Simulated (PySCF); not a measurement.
## A study: F$_{2}$H$_{2}$Si, SMILES `F[SiH2]F`

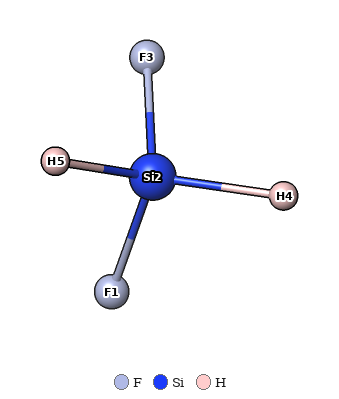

The molecule, with its atoms numbered as below. No frequency check shows the geometry to be a minimum.

Cartesian coordinates (Å):

```
F1       1.2472    0.5091    0.0003
Si2      0.0000   -0.4835    0.0000
F3      -1.2472    0.5091   -0.0003
H4      -0.0024   -1.1972    1.2539
H5       0.0024   -1.1972   -1.2539
```

Part 1: Bonding charge

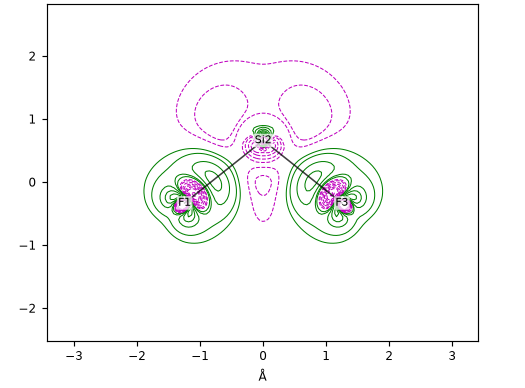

Deformation density (molecule less spherical, spin-averaged free atoms) in the plane of F1, Si2 and F3; contours at ±0.05 to ±0.8 e/Å³; solid green lines: gain, dashed magenta lines: loss.

PySCF calculation, PBE/def2-TZVP, gas phase; geometry: GFN2-xTB.

Describe the bonding that the map shows.

Answer. F1–Si2 and Si2–F3: +0.08 e/Å³ at the bond critical point (bond length 1.59 Å, Mayer order 1.2); up to 0.6 Å beside the axis the gain reaches +0.33 e/Å³. In all, 1.1 electrons gather in the regions of gain relative to the promolecule. A small or negative value marks a very polar bond, one between electron-rich atoms, whose free-atom densities already overlap strongly, a long bond to a heavier atom, or a closed-shell contact such as a hydrogen bond.

Where do the Hirshfeld charges lie?

Answer. The highest Hirshfeld charge is on Si2 (+0.48 e), the lowest on F1 and F3 (−0.18 e).

Part 2: Bond critical points

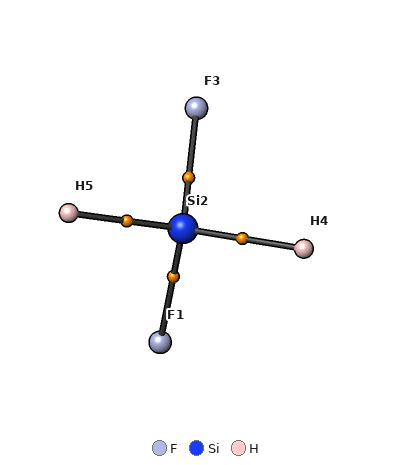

Molecular graph of the electron density (QTAIM): bond paths, bond critical points (orange), ring points (yellow, if any); weak paths are dashed.

How many critical points of each kind are there, and does the count close?

Answer. 5 nuclei, 4 bond, 0 ring and 0 cage critical points: 5 − 4 + 0 − 0 = 1, as the Poincaré–Hopf relation requires.

Give the properties at the bond critical points.

Answer.
```json
{"bond": "F1–Si2 (2 alike)", "length (Å)": "1.594", "ρ (a.u.)": "0.141", "∇²ρ (a.u.)": "+0.99", "ε": "0.01", "H (a.u.)": "−0.043"}
{"bond": "Si2–H4 (2 alike)", "length (Å)": "1.443", "ρ (a.u.)": "0.134", "∇²ρ (a.u.)": "+0.16", "ε": "0.00", "H (a.u.)": "−0.090"}
```

What kind of interaction is F1–Si2?

Answer. Polar or intermediate (positive Laplacian, negative energy density H): ρ = 0.141, ∇²ρ = +0.99, H = −0.043 a.u.

Part 3: Local ionisation energy

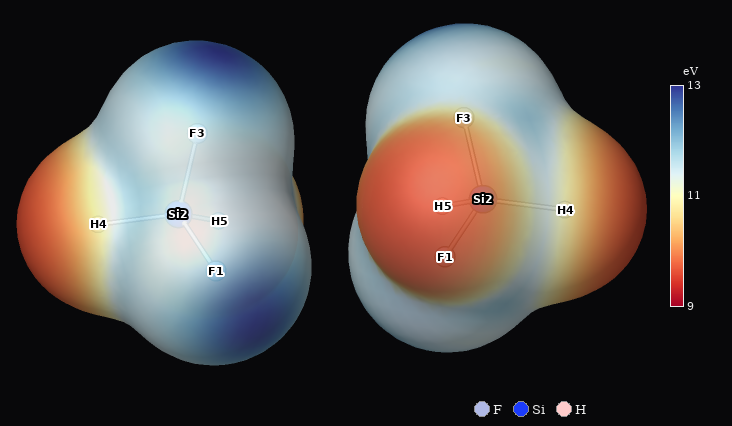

Average local ionisation energy on the surface of electron density 0.001 a.u. (back view left, front view right).

Locate the minima of the map.

Answer. The lowest value is 9.6 eV, 1.4 Å from H5, and at like points elsewhere. Further minima include 11.3 eV, 1.7 Å from F3, and at like points elsewhere; 11.4 eV, 1.7 Å from F1, and at like points elsewhere. For comparison, the highest occupied orbital lies at −8.5 eV.

Part 4: In an electric field

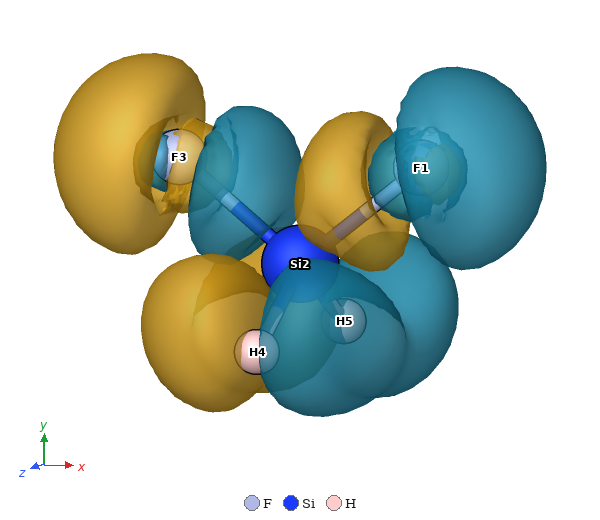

Change of the electron density in a uniform field of 0.21 V/Å, surfaces at ±0.001 e/Å³ (yellow: gain, teal: loss).

Method: PBE/def2-TZVP; geometry: GFN2-xTB; program: PySCF. A basis without diffuse functions makes polarisabilities too small.

Along which Cartesian direction does the field point?

Answer. Along +x: electrons gather on the −x side, against the field.

How large is the response?

Answer. The induced dipole is 0.24 D (along the field); α along this axis, from the fields in both directions, is 23 bohr³ (3.4 Å³).

Which atoms gain and lose the most charge?

Answer. Electrons gather most on F3 (Hirshfeld charge changes by −0.007 e) and leave F1 most (+0.007 e); 0.026 electrons are displaced in all.

Part 5: Removing or adding an electron

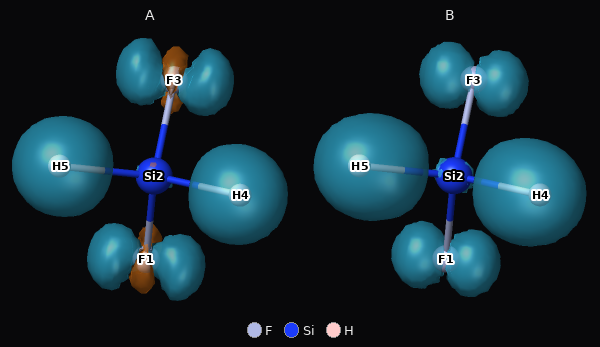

The Fukui function f⁻ from two separate SCF calculations and the density of the HOMO, at ±0.05 e/Å³ (light blue positive, orange negative).

Level of theory: PBE/def2-TZVP (PySCF), at a geometry from GFN2-xTB.

Which panel is which, and how good is the frozen-orbital picture?

Answer. A is f⁻ (it has negative regions), B the HOMO density. The HOMO lies on Si2 (28 %), H4 and H5 (22 % each) and F1 and F3 (14 % each); f⁻ (Hirshfeld-condensed) is largest on Si2 (0.27), H4 and H5 (0.20 each) and F1 and F3 (0.17 each); the vertical ionisation energy is 12.31 eV. Relaxation shifts 5 % of the electron between atoms. The orbital energy is −8.54 eV.

The PySCF runs shown took 11 s, 23 s and 94 s on 1 thread of AMD EPYC 7R43 64-Core Processor (Zen 3), with other jobs on the host.
